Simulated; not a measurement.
# Calculations on CHO2

### Relaxation

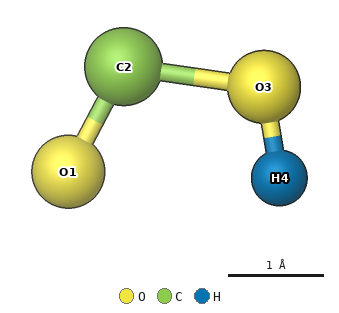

This is the input geometry for a relaxation of CHO₂ (charge −1). Style: ball-and-stick. Shown face on.

The run was meant to prepare an end point of a later path (torsion) calculation, from a guessed geometry; whether the relaxed structure still is that end point isn't judged here.

The calculation used RKS revPBE-D4/def2-mTZVP.

Input file:
```yaml
crystal:
  periodic: [false, false, false]
  atoms:
    - { symbol: O, position_ang: [-0.01355, 0.34003, 1.27079] }
    - { symbol: C, position_ang: [0.65063, -0.37042, 0.47945] }
    - { symbol: O, position_ang: [0.06508, -0.28223, -0.89767] }
    - { symbol: H, position_ang: [-0.70216, 0.31262, -0.85257] }
total_charge: -1
basis:
  gaussian: { orbitals: def2-mTZVP }
hamiltonian:
  xc: revpbe
  dispersion: d4
relax:
  f_tol: 0.015
  max_steps: 40
output:
  orbitals: {}
```

Command:
```bash
dft run input.yaml --threads 1 --pin off --max-ram 2048MiB --backend cpu --events-out ev --progress --plain --runs-dir out
```

> Predict the outcome.

The energy falls by 0.035 eV in 5 geometry steps. Largest force component: 1.1 eV/Å at the start, 0.012 eV/Å at the end. The largest move after the best rigid fit is that of H4, 0.037 Å. By element the largest moves are H 0.037 Å, O 0.026 Å, C 0.023 Å. Among the contacts that change: O3–H4 0.972 → 1.000 Å, C2–O3 1.499 → 1.479 Å, O1–C2 1.254 → 1.245 Å. Among the angles between lasting bonds that change: C2–O3–H4 107.6° → 103.6°.

History of the run:

| step | E − E(0), eV | largest force component, eV/Å |
| --- | --- | --- |
| 0 | 0.0000 | 1.1219 |
| 1 | -0.0294 | 0.3718 |
| 2 | -0.0343 | 0.1381 |
| 3 | -0.0346 | 0.0780 |
| 4 | -0.0349 | 0.0251 |
| 5 | -0.0349 | 0.0119 |

Final geometry:

```xyz
4

O    -0.0199    0.3410    1.2571
C     0.6349   -0.3618    0.4650
O     0.0832   -0.2986   -0.9058
H    -0.6982    0.3194   -0.8162
```

Limits of the set-up: the basis has no diffuse functions, which an anion needs.

### Relaxation

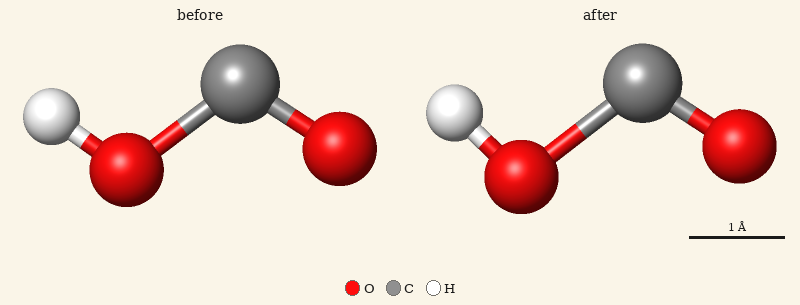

The structure of CHO2 (charge −1) before (left) and after (right) a relaxation, at one scale.

A ball-and-stick model, seen face on.

The run was meant to prepare an end point of a later path (torsion) calculation, from a guessed geometry; whether the relaxed structure still is that end point isn't judged here.

Computed with RKS revPBE-D4/def2-mTZVP.

The input:
```yaml
crystal:
  periodic: [false, false, false]
  atoms:
    - { symbol: O, position_ang: [-0.01355, 0.34003, 1.27079] }
    - { symbol: C, position_ang: [0.65063, -0.37042, 0.47945] }
    - { symbol: O, position_ang: [0.06508, -0.28223, -0.89767] }
    - { symbol: H, position_ang: [0.60321, -0.84257, -1.48159] }
total_charge: -1
basis:
  gaussian: { orbitals: def2-mTZVP }
hamiltonian:
  xc: revpbe
  dispersion: d4
relax:
  f_tol: 0.015
  max_steps: 40
output:
  orbitals: {}
```

Command:
```bash
dft run input.yaml --threads 1 --pin off --max-ram 2048MiB --backend cpu --events-out ev --progress --plain --runs-dir out
```

Question: Summarise the run.

Answer: After 6 geometry steps the energy has fallen by 1.70 kcal/mol. The largest force component goes from 1.2 to 0.0015 eV/Å. O3 moves most after the best rigid fit: 0.092 Å. By element the largest moves are O 0.092 Å, H 0.050 Å, C 0.027 Å. Near-neighbour distances that change, for instance: C2–O3 1.499 → 1.613 Å, O1–C2 1.254 → 1.221 Å, O3–H4 0.972 → 0.977 Å. Bond angles that change, for instance: C2–O3–H4 107.6° → 98.5°.

Limits of the set-up: the basis has no diffuse functions, which an anion needs.

### Path

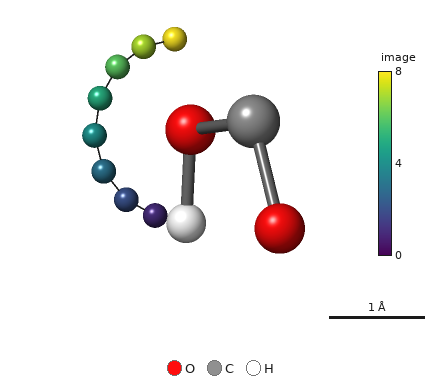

A search for the minimum-energy path of CHO2 (charge −1) by the nudged elastic band. Images are numbered from 0 (start) to 8 (end). The start is drawn whole; smaller spheres mark the moving atoms (H) in the later images, joined by lines and coloured by the number of the image. A ball-and-stick model, seen from a free direction.

Method: RKS revPBE-D4/def2-mTZVP. Set-up: 7 movable images; climbing image; force threshold 0.05 eV/Å; iteration limit 60; starting path through a guess of the saddle point.

What moves, how far, and at what cost in energy?

The motion is a rotation about the C–O bond by about 180°. No bond forms or breaks between the ends. The highest point, image 4, lies 9.4 kcal/mol above the start and 7.3 kcal/mol above the end; the end is at +2.1 kcal/mol relative to the start. The band converged in 10 iterations, with a climbing image at the top. At the top, the vibrational analysis gives one imaginary mode (435i cm⁻¹), as a transition state must have.

Limits of the set-up: the basis has no diffuse functions, which an anion needs.

The run took 2.4 min on 1 thread of AMD EPYC (Zen 3), with other jobs on the host, peak memory 0.12 GiB.
